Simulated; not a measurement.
H3O2Sb (SMILES [OH][SbH][OH])

Input

```
crystal:
  periodic: [false, false, false]
  atoms:
    - {symbol: O, position_ang: [-1.453679, -0.246636, -0.450717]}
    - {symbol: Sb, position_ang: [0.427586, 0.236455, -0.727074]}
    - {symbol: O, position_ang: [1.070649, 0.007406, 1.112193]}
    - {symbol: H, position_ang: [-1.641840, -1.131565, -0.773143]}
    - {symbol: H, position_ang: [0.072903, 1.879162, -0.421177]}
    - {symbol: H, position_ang: [1.566582, -0.808821, 1.213620]}
basis:
  gaussian: {orbitals: def2-TZVPP}
hamiltonian: {xc: pbe0, dispersion: d4}
output: {orbitals: {seedname: orbitals}}
```

Run with:

```sh
dft run in.yaml --threads 2 --pin off --events-out ev --progress --plain --max-ram 4352MiB
```

Geometry: PBE0-D4/def2-TZVP; core potentials replace the inner electrons of Sb.

Level of theory: RKS PBE0-D4/def2-TZVPP.

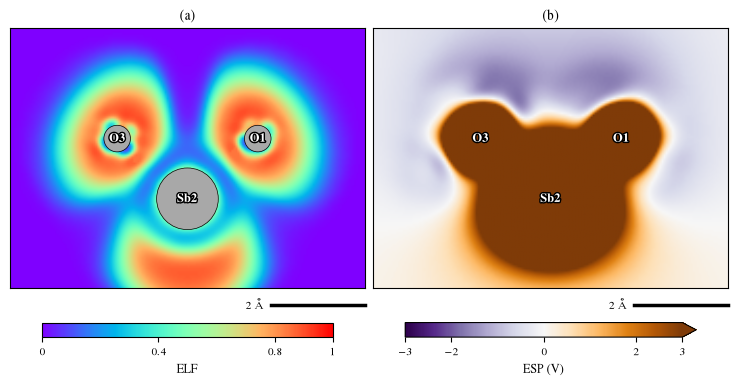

Figure 1. (a) electron localisation function; (b) electrostatic potential on the plane of atoms O1, Sb2 and O3. Grey discs cover the atomic cores in the ELF map.

Q: Interpret the plot.

A: Atoms in the plane: O and Sb.
Sb–O (1.96 Å): the ELF peaks at about 0.85 in the valence shell of O, 0.6 Å from its nucleus, and drops to about 0.15 between the two atoms.
The ELF also peaks beside Sb2, O1 and O3, away from the bonds: lone-pair regions.
In this plane, outside the dense part of the molecule, the potential is most negative (−1.8 V) near O1 and O3.

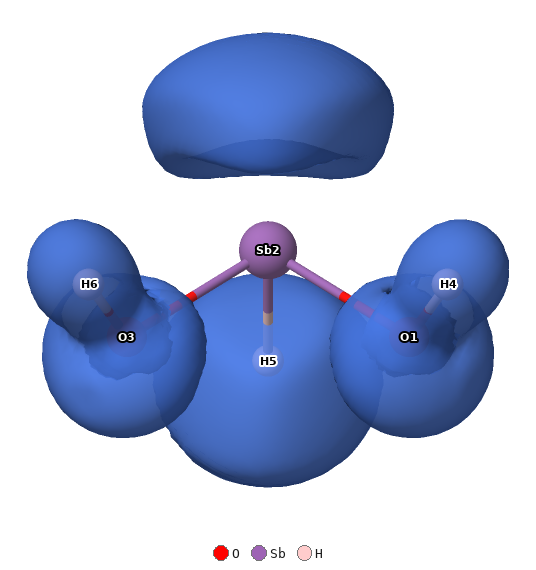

Figure 2. Isosurface of the ELF at 0.75 (blue), seen from one side. Core shells and regions of very low density are left out.

Q: Identify the bonds, lone pairs and shells in this picture.

A: The ELF exceeds this value in one region around a hydrogen nucleus, one lobe on Sb, pointing away from the bonds (lone pairs) and two joined regions spread over several atoms (H, O), in which their bonds and any lone pairs are merged. Along the contacts the grid gives the following. O–H (0.96 Å): the ELF climbs to about 1 towards the hydrogen, as it does in any bond to H (a covalent bond by its length).

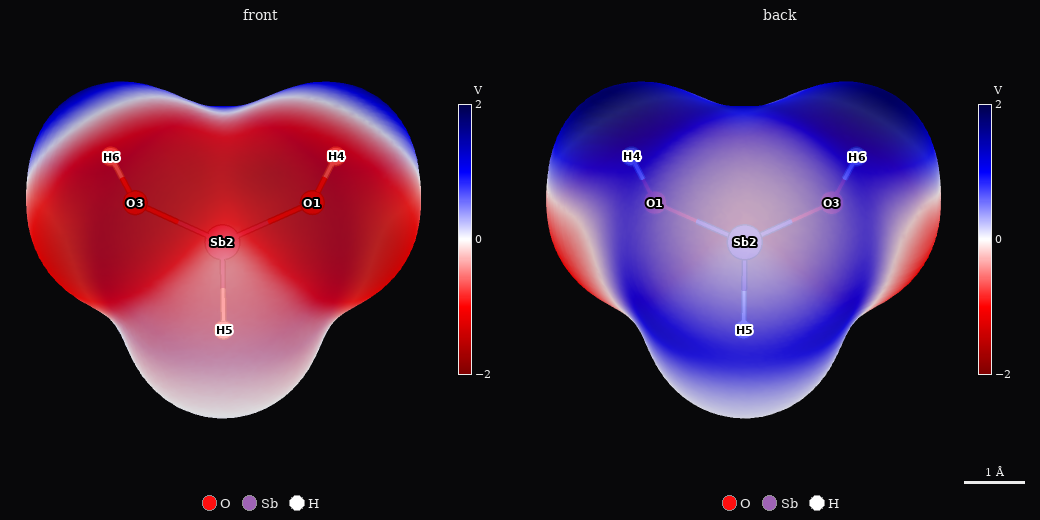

Figure 3. The electrostatic potential painted on the density surface at 0.001 e/bohr³, seen from the front and from behind; the colour scale runs from red (negative) to blue (positive).

Q: Which sites attract a positive test charge, and which a negative one?

A: A positive charge is drawn to the negative regions and a negative charge to the positive ones. The most negative region (about −1.5 V, or −35 kcal/mol for a unit charge) lies over O1 and O3, the most positive (about +1.9 V, or +44 kcal/mol for a unit charge) over H4 and H6.

Time and hardware: the PBE0-D4/def2-TZVPP single point behind this (6 atoms in its input) took 1.8 s on 2 threads of Arm Neoverse V2. The host was shared with other jobs. The program was a development build.
